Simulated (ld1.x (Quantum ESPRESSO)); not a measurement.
# Pt: generating and testing a TM potential

Aim: build the potential from the settings below, then test how well it stands in for the atom: other configurations, scattering, ghost states and the plane-wave cutoff that it needs.

The numbers are computed with ld1.x (Quantum ESPRESSO) 7.5 (PBEsol, scalar-relativistic, spin-unpolarised reference atom).

## 1. Settings

The settings as typed:

| Quantity | Value |
| --- | --- |
| element | platinum (Pt, Z = 78) |
| type | norm-conserving Troullier–Martins (Kleinman–Bylander form) |
| frozen core | [Xe] 4f14 |
| valence charge | 10 |
| reference configuration | 5d8.5 6s0 6p0 (charge +1.5) |
| partial waves | 6s (bound, empty): rc 1.95 bohr; 6p (bound, empty): rc 2.35 bohr; 5d (bound): rc 2.05 bohr |
| local potential | the d channel |
| core correction | not asked for |

An earlier all-electron run gives the scale for the radii.

All-electron outer shells of the reference configuration (PBEsol, scalar-relativistic, ld1.x):

```
shell  level (eV)  outermost node (bohr)  outermost maximum (bohr)
   4f      -84.51                      –                      0.38
   5p      -70.39                   0.53                      0.98
   5d      -19.94                   0.57                      1.26
   6s      -17.38                   1.14                      2.24
   6p      -10.24                   1.34                      2.87
```

## 2. Generation

Pt.in

```
 &input
   title='Pt', zed=78., rel=1, dft='PBESOL', iswitch=3,
   config='[Xe] 4f14 5d8.5 6s0 6p0',
   nld=3, rlderiv=2.55, eminld=-3.0, emaxld=5.0, deld=0.02
 /
 &inputp
   pseudotype=2, tm=.true., lloc=2,
   nlcc=.false.,
   file_pseudopw='Pt.UPF', file_wfcaegen='ae.wfc', file_wfcncgen='nc.wfc', file_beta='beta', file_chi='chi'
 /
3
6S  1  0   0.00   0.00  1.95  1.95  0.0
6P  2  1   0.00   0.00  2.35  2.35  0.0
5D  3  2   8.50   0.00  2.05  2.05  0.0
 &test
   configts(1)='5d8.5 6s0 6p0'
 /
```

Run with:

```sh
$ ld1.x < Pt.in > Pt.out
```

What the program wrote to Pt.out (without the banner and most projector matrices):

```text
     Program LD1 v.7.5
     --------------------------- All-electron run ----------------------------

     Pt
     scalar relativistic calculation

     atomic number is 78.00
     dft =PBESOL   lsd =0 sic =0 latt =0  beta=0.20 tr2=1.0E-14
     Exchange-correlation= PBESOL
                           (   1   4  10   8   0   0   0)
     mesh =1277 r(mesh) =  98.81913 a.u. xmin = -7.00 dx = 0.01250
     1 Ry =  13.60569312 eV, c = 137.03599908

     n l     nl                  e(Ry)          e(Ha)          e(eV)
     1 0     1S 1( 2.00)     -5764.1871     -2882.0935    -78425.7607
     2 0     2S 1( 2.00)     -1013.4974      -506.7487    -13789.3346
     2 1     2P 1( 6.00)      -878.4789      -439.2394    -11952.3138
     3 0     3S 1( 2.00)      -238.8568      -119.4284     -3249.8125
     3 1     3P 1( 6.00)      -199.5472       -99.7736     -2714.9775
     4 0     4S 1( 2.00)       -52.1312       -26.0656      -709.2809
     4 1     4P 1( 6.00)       -39.2410       -19.6205      -533.9012
     3 2     3D 1(10.00)      -156.9329       -78.4665     -2135.1813
     5 0     5S 1( 2.00)        -8.5445        -4.2723      -116.2541
     5 1     5P 1( 6.00)        -5.1737        -2.5869       -70.3923
     4 2     4D 1(10.00)       -23.5970       -11.7985      -321.0542
     4 3     4F 1(14.00)        -6.2115        -3.1058       -84.5122
     5 2     5D 1( 8.50)        -1.4654        -0.7327       -19.9377
     6 0     6S 1( 0.00)        -1.2772        -0.6386       -17.3777
     6 1     6P 1( 0.00)        -0.7529        -0.3765       -10.2441

     final scf error:  2.8E-15 reached in  25 iterations

     Etot =  -36815.426574 Ry,  -18407.713287 Ha, -500899.396163 eV

     Ekin =   41066.906452 Ry,   20533.453226 Ha,  558743.726697 eV
     Encl =  -91427.905862 Ry,  -45713.952931 Ha,-1243940.030034 eV
     Eh   =   14242.853542 Ry,    7121.426771 Ha,  193783.894485 eV
     Exc  =    -697.280706 Ry,    -348.640353 Ha,   -9486.987311 eV

     normalization and overlap integrals

     s(1S/1S) =  1.000000  <r> =   0.0171  <r2> =    0.0004  r(max) =   0.0106
     s(2S/2S) =  1.000000  <r> =   0.0724  <r2> =    0.0062  r(max) =   0.0612
     s(2P/2P) =  1.000000  <r> =   0.0652  <r2> =    0.0052  r(max) =   0.0507
     s(3S/3S) =  1.000000  <r> =   0.1871  <r2> =    0.0401  r(max) =   0.1726
     s(3P/3P) =  1.000000  <r> =   0.1882  <r2> =    0.0411  r(max) =   0.1726
     s(4S/4S) =  1.000000  <r> =   0.4151  <r2> =    0.1945  r(max) =   0.3890
     s(4P/4P) =  1.000000  <r> =   0.4420  <r2> =    0.2221  r(max) =   0.4089
     s(3D/3D) =  1.000000  <r> =   0.1705  <r2> =    0.0340  r(max) =   0.1396
     s(5S/5S) =  1.000000  <r> =   0.9519  <r2> =    1.0172  r(max) =   0.8657
     s(5P/5P) =  1.000000  <r> =   1.1027  <r2> =    1.3762  r(max) =   0.9810
     s(4D/4D) =  1.000000  <r> =   0.4683  <r2> =    0.2536  r(max) =   0.4193
     s(4F/4F) =  1.000000  <r> =   0.5162  <r2> =    0.3247  r(max) =   0.3842
     s(5D/5D) =  1.000000  <r> =   1.5968  <r2> =    3.0092  r(max) =   1.2596
     s(6S/6S) =  1.000000  <r> =   2.5756  <r2> =    7.4764  r(max) =   2.2385
     s(6P/6P) =  1.000000  <r> =   3.3833  <r2> =   12.9588  r(max) =   2.8742

     ------------------------ End of All-electron run ------------------------

     --------------------- Generating NC pseudopotential ---------------------

      Generating local pot.: lloc=2, matching radius rcloc =   2.0500

      Wfc   6S  rcut= 1.951  Using Troullier-Martins method

      Wfc   6P  rcut= 2.324  Using Troullier-Martins method

     ------------------- End of pseudopotential generation -------------------

     [... the all-electron block is printed once more ...]


     Computing logarithmic derivative in   2.55247
     Computing logarithmic derivative in   2.55247
     Computing the partial wave expansion
     R is outside the sphere for l=    0 j= 0.00
     R is outside the sphere for l=    1 j= 0.00
       no projector for channel:   2

     ---------------------- Testing the pseudopotential ----------------------

     Pt
     scalar relativistic calculation

     atomic number is 78.00   valence charge is 10.00
     dft =PBESOL   lsd =0 sic =0 latt =0  beta=0.20 tr2=1.0E-14
     mesh =1277 r(mesh) =  98.81913 xmin = -7.00 dx = 0.01250

     n l     nl             e AE (Ry)        e PS (Ry)    De AE-PS (Ry)
     3 2     5D   1( 8.50)       -1.46540       -1.46540        0.00000
     1 0     6S   1( 0.00)       -1.27724       -1.27724        0.00000
     2 1     6P   1( 0.00)       -0.75293       -0.75293       -0.00000

     eps = 5.9E-15  iter = 16

     Etot =  -36815.426574 Ry,  -18407.713287 Ha, -500899.396163 eV
     Etotps =   -50.979712 Ry,     -25.489856 Ha,    -693.614310 eV

     Ekin =      40.806518 Ry,      20.403259 Ha,     555.200956 eV
     Encl =    -124.860693 Ry,     -62.430347 Ha,   -1698.816276 eV
     Ehrt =      40.892696 Ry,      20.446348 Ha,     556.373472 eV
     Ecxc =      -7.818232 Ry,      -3.909116 Ha,    -106.372462 eV

     ---------------------- End of pseudopotential test ----------------------
```

Wall time 2.9 s (1 thread of Neoverse-V1, shared host). This counts the later configuration tests of the new file too.

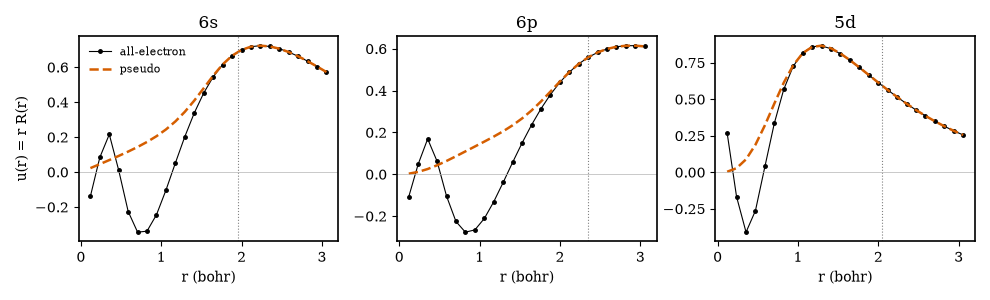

All-electron and pseudo partial waves (6s, 6p, 5d), with the matching radii dotted. The curves join 26 sampled radii, too few to resolve the innermost nodes.

## 3. Testing the new file in other configurations

Pt.test.in

```
 &input
   title='Pt', zed=78., rel=1, dft='PBESOL', iswitch=2,
   config='[Xe] 4f14 5d8.5 6s0 6p0'
 /
 &test
   file_pseudo='Pt.UPF', nconf=8,
   configts(1)='5d8.5 6s0 6p0',
   configts(2)='5d9 6s1 6p0',
   configts(3)='5d9 6s0 6p0',
   configts(4)='5d8 6s0 6p0',
   configts(5)='5d9 6s0.5 6p0',
   configts(6)='5d8 6s1 6p1',
   configts(7)='5d7 6s0 6p0',
   configts(8)='5d6 6s0 6p0'
 /
```

Run with:

```sh
$ ld1.x < Pt.test.in > Pt.test.out
```

Pt.test.out, the pseudopotential blocks, each with the warnings that came before it:

```text
     ---------------------- Testing the pseudopotential ----------------------

     Pt
     scalar relativistic calculation

     atomic number is 78.00   valence charge is 10.00
     dft =PBESOL   lsd =0 sic =0 latt =0  beta=0.20 tr2=1.0E-14
     mesh =1277 r(mesh) =  98.81913 xmin = -7.00 dx = 0.01250

     n l     nl             e AE (Ry)        e PS (Ry)    De AE-PS (Ry)
     3 2     5D   1( 8.50)       -1.46540       -1.46540        0.00000
     1 0     6S   1( 0.00)       -1.27724       -1.27724        0.00000
     2 1     6P   1( 0.00)       -0.75293       -0.75293       -0.00000

     eps = 6.8E-15  iter = 16

     Etot =  -36815.426574 Ry,  -18407.713287 Ha, -500899.396164 eV
     Etotps =   -50.979712 Ry,     -25.489856 Ha,    -693.614310 eV

     Ekin =      40.806518 Ry,      20.403259 Ha,     555.200956 eV
     Encl =    -124.860693 Ry,     -62.430347 Ha,   -1698.816276 eV
     Ehrt =      40.892696 Ry,      20.446348 Ha,     556.373472 eV
     Ecxc =      -7.818232 Ry,      -3.909116 Ha,    -106.372462 eV

     ---------------------- End of pseudopotential test ----------------------

     Warning: convergence not achieved
     ---------------------- Testing the pseudopotential ----------------------

     Pt
     [...]
     n l     nl             e AE (Ry)        e PS (Ry)    De AE-PS (Ry)
     3 2     5D   1( 9.00)       -0.45326       -0.45410        0.00083
     1 0     6S   1( 1.00)       -0.41873       -0.41988        0.00115
     2 1     6P   1( 0.00)       -0.05721       -0.05466       -0.00255

     eps = 9.3E-11  iter =201

     Etot =  -36816.733069 Ry,  -18408.366535 Ha, -500917.171929 eV
     Etotps =   -52.287684 Ry,     -26.143842 Ha,    -711.410179 eV
     dEtot_ae =      -1.306495 Ry
     dEtot_ps =      -1.307972 Ry,   Delta E=       0.001478 Ry

     [...]
     ---------------------- End of pseudopotential test ----------------------

     ---------------------- Testing the pseudopotential ----------------------

     Pt
     [...]
     n l     nl             e AE (Ry)        e PS (Ry)    De AE-PS (Ry)
     3 2     5D   1( 9.00)       -1.05345       -1.05290       -0.00055
     1 0     6S   1( 0.00)       -0.94766       -0.94890        0.00124
     2 1     6P   1( 0.00)       -0.48245       -0.48263        0.00019

     eps = 1.5E-15  iter = 14

     Etot =  -36816.055030 Ry,  -18408.027515 Ha, -500907.946740 eV
     Etotps =   -51.608061 Ry,     -25.804031 Ha,    -702.163444 eV
     dEtot_ae =      -0.628456 Ry
     dEtot_ps =      -0.628350 Ry,   Delta E=      -0.000106 Ry

     [...]
     ---------------------- End of pseudopotential test ----------------------

     ---------------------- Testing the pseudopotential ----------------------

     Pt
     [...]
     n l     nl             e AE (Ry)        e PS (Ry)    De AE-PS (Ry)
     3 2     5D   1( 8.00)       -1.90428       -1.90567        0.00139
     1 0     6S   1( 0.00)       -1.62648       -1.62503       -0.00145
     2 1     6P   1( 0.00)       -1.04624       -1.04334       -0.00290

     eps = 1.3E-15  iter =  9

     Etot =  -36814.585326 Ry,  -18407.292663 Ha, -500887.950396 eV
     Etotps =   -50.138030 Ry,     -25.069015 Ha,    -682.162652 eV
     dEtot_ae =       0.841248 Ry
     dEtot_ps =       0.841681 Ry,   Delta E=      -0.000433 Ry

     [...]
     ---------------------- End of pseudopotential test ----------------------

     Warning: convergence not achieved
     ---------------------- Testing the pseudopotential ----------------------

     Pt
     [...]
     n l     nl             e AE (Ry)        e PS (Ry)    De AE-PS (Ry)
     3 2     5D   1( 9.00)       -0.74343       -0.74376        0.00033
     1 0     6S   1( 0.50)       -0.67585       -0.67725        0.00139
     2 1     6P   1( 0.00)       -0.25856       -0.25744       -0.00113

     eps = 2.3E-10  iter =201

     Etot =  -36816.460210 Ry,  -18408.230105 Ha, -500913.459495 eV
     Etotps =   -52.014075 Ry,     -26.007038 Ha,    -707.687548 eV
     dEtot_ae =      -1.033636 Ry
     dEtot_ps =      -1.034364 Ry,   Delta E=       0.000728 Ry

     [...]
     ---------------------- End of pseudopotential test ----------------------

     Warning: convergence not achieved
     ---------------------- Testing the pseudopotential ----------------------

     Pt
     [...]
     n l     nl             e AE (Ry)        e PS (Ry)    De AE-PS (Ry)
     3 2     5D   1( 8.00)       -0.73308       -0.73670        0.00362
     1 0     6S   1( 1.00)       -0.58353       -0.58327       -0.00025
     2 1     6P   1( 1.00)       -0.15401       -0.15343       -0.00059

     eps = 1.9E-10  iter =201

     Etot =  -36816.245953 Ry,  -18408.122977 Ha, -500910.544378 eV
     Etotps =   -51.798326 Ry,     -25.899163 Ha,    -704.752125 eV
     dEtot_ae =      -0.819379 Ry
     dEtot_ps =      -0.818614 Ry,   Delta E=      -0.000764 Ry

     [...]
     ---------------------- End of pseudopotential test ----------------------

     Warning: n=2, l=1 expected 0 nodes, found 1
     ---------------------- Testing the pseudopotential ----------------------

     Pt
     [...]
     n l     nl             e AE (Ry)        e PS (Ry)    De AE-PS (Ry)
     3 2     5D   1( 7.00)       -2.85146       -2.85847        0.00701  !
     1 0     6S   1( 0.00)       -2.37619       -2.37143       -0.00475
     2 1     6P   1( 0.00)       -1.69056       -1.69056        0.00000

     eps = 2.9E-15  iter =  9

     Etot =  -36812.215138 Ry,  -18406.107569 Ha, -500855.702347 eV
     Etotps =   -47.763463 Ry,     -23.881732 Ha,    -649.855025 eV
     dEtot_ae =       3.211436 Ry
     dEtot_ps =       3.216248 Ry,   Delta E=      -0.004812 Ry

     [...]
     ---------------------- End of pseudopotential test ----------------------

     ---------------------- Testing the pseudopotential ----------------------

     Pt
     [...]
     n l     nl             e AE (Ry)        e PS (Ry)    De AE-PS (Ry)
     3 2     5D   1( 6.00)       -3.87780       -3.89389        0.01609  !
     1 0     6S   1( 0.00)       -3.18526       -3.17685       -0.00841  !
     2 1     6P   1( 0.00)       -2.40062       -2.40062        0.00000

     eps = 2.3E-15  iter =  9

     Etot =  -36808.857436 Ry,  -18404.428718 Ha, -500810.018485 eV
     Etotps =   -44.393577 Ry,     -22.196789 Ha,    -604.005387 eV
     dEtot_ae =       6.569138 Ry
     dEtot_ps =       6.586134 Ry,   Delta E=      -0.016996 Ry

     [...]
     ---------------------- End of pseudopotential test ----------------------
```

The tests as a table, with energies relative to 5d8.5 6s0 6p0. A star marks tests that logged a warning.

```csv
valence configuration,charge,ΔE all-electron (eV),error AE − PS (meV)
5d9 6s1 6p0 *,0,-17.776,+20
5d9 6s0 6p0,+1,-8.551,-1.4
5d8 6s0 6p0,+2,11.446,-5.9
5d9 6s0.5 6p0 *,+0.5,-14.063,+9.9
5d8 6s1 6p1 *,0,-11.148,-10
5d7 6s0 6p0 *,+3,43.694,-65
5d6 6s0 6p0,+4,89.378,-231
```

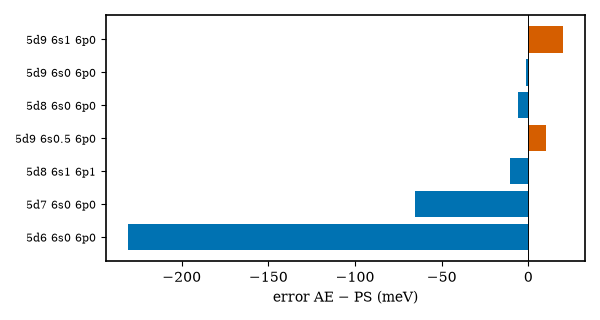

Error of the potential in each test configuration.

## 4. Does it scatter like the atom?

Taken from the files of the generation run. The phase is arctan(r·u′/u) with u = r·R, unwrapped, with energies in Ry. A pole is an energy at which the radial function vanishes at the test radius. The pseudo phase is shifted by a multiple of π to meet the all-electron one at the reference energy. Levels narrower than the energy grid can be missing from the poles. The last column is the largest difference on the grid between −1 and +1 Ry.

| channel | radius (bohr) | reference (Ry) | poles AE | poles PS | window around the reference with phases within 0.05 rad (Ry) | largest difference near zero (rad) |
| --- | --- | --- | --- | --- | --- | --- |
| s | 2.55 | -1.28 | 0.86 | 0.79 | below 2.5 | 0.008 |
| p | 2.55 | -0.75 | 2.67 | -1.38, 2.76 | above -1.2 | 0.037 |
| d | 2.55 | -1.47 | -1.07 | -1.07 | the whole range | 0.001 |

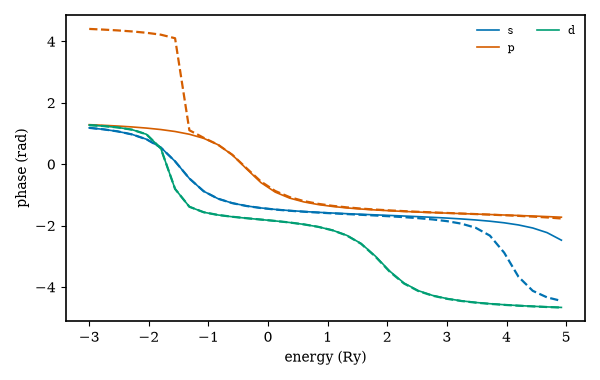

All-electron (solid) and pseudo (dashed) phases against energy.

## 5. Cutoff and ghost test in a Bessel basis

A separate test, outside the generator: the pseudo-atom's Hamiltonian at the reference potential is diagonalised in spherical Bessel functions j_l(qr) that vanish at 20 bohr, with q² up to the cutoff.

All-electron valence levels (Ry): 6s -1.2772, 6p -0.7529, 5d -1.4654. The lowest levels of each channel (Ry) by cutoff; the last column sums, over occupied levels, occupation times the distance from the level at 400 Ry. A positive value at high cutoff is not a bound level.

| cutoff (Ry) | s #1 | s #2 | p #1 | p #2 | d #1 | f #1 | Σ f·Δε (mRy) |
| --- | --- | --- | --- | --- | --- | --- | --- |
| 8 | -1.6787 | -1.2026 | -0.7512 | -0.2675 | -0.8036 | -0.1551 | 5625.2 |
| 15 | -4.1661 | -1.2666 | -0.7557 | -0.4870 | -1.1716 | -0.1555 | 2497.1 |
| 21 | -4.9564 | -1.2752 | -1.1443 | -0.7524 | -1.3742 | -0.1556 | 774.9 |
| 35 | -5.0902 | -1.2762 | -1.3962 | -0.7528 | -1.4617 | -0.1557 | 31.5 |
| 40 | -5.0906 | -1.2768 | -1.3986 | -0.7529 | -1.4648 | -0.1557 | 4.9 |
| 45 | -5.0912 | -1.2770 | -1.3998 | -0.7529 | -1.4652 | -0.1557 | 1.4 |
| 50 | -5.0918 | -1.2770 | -1.4000 | -0.7529 | -1.4653 | -0.1557 | 0.8 |
| 60 | -5.0919 | -1.2771 | -1.4001 | -0.7529 | -1.4653 | -0.1557 | 0.6 |
| 400 | -5.0922 | -1.2772 | -1.4008 | -0.7529 | -1.4654 | -0.1557 | 0.0 |

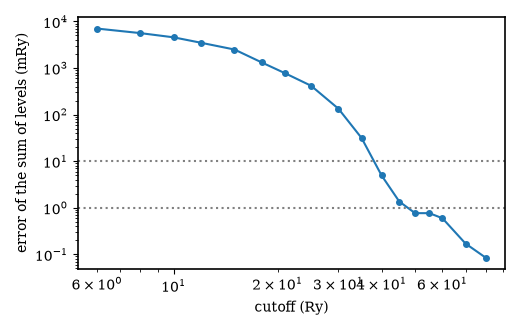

Occupation-weighted error of the valence levels against the cutoff; the dotted lines mark 10 and 1 mRy.

The sum stays within 10 mRy from 40 Ry and within 1 mRy from 50 Ry. The sum leaves out empty levels, which can need more. Ghost test: ghost states, bound below the all-electron valence or empty levels of the same l: s at -69.3 eV, p at -19.1 eV.

## 6. Summary of results

| quantity | value |
| --- | --- |
| cutoffs for 10 and 1 mRy, occupied levels | 40 Ry and 50 Ry |
| bound ghosts | s at -69.28 eV, p at -19.06 eV |
| largest test error (AE − PS) | -231 meV, for 5d6 6s0 6p0 |
| largest phase difference near zero energy, channels read | 0.037 rad |

What this shows: A bound ghost (s, p) makes it unfit for use: electrons can fall into a state that the atom doesn't have. By total energies transferability is fair for so large an energy: the largest error is 231 meV on 89.4 eV, for 5d6 6s0 6p0. That test lies far up in energy; among those under 40 eV, nearer to bonding, the largest error is 20 meV. By its cutoff, 40 Ry for the looser tolerance, it is of middling hardness. Of the channels read, p scatters worst near zero energy, by up to 0.04 rad. The pseudo curves have a pole with no partner nearby in the atom's: p at -1.38 Ry. All of this concerns the isolated atom, not yet a solid.
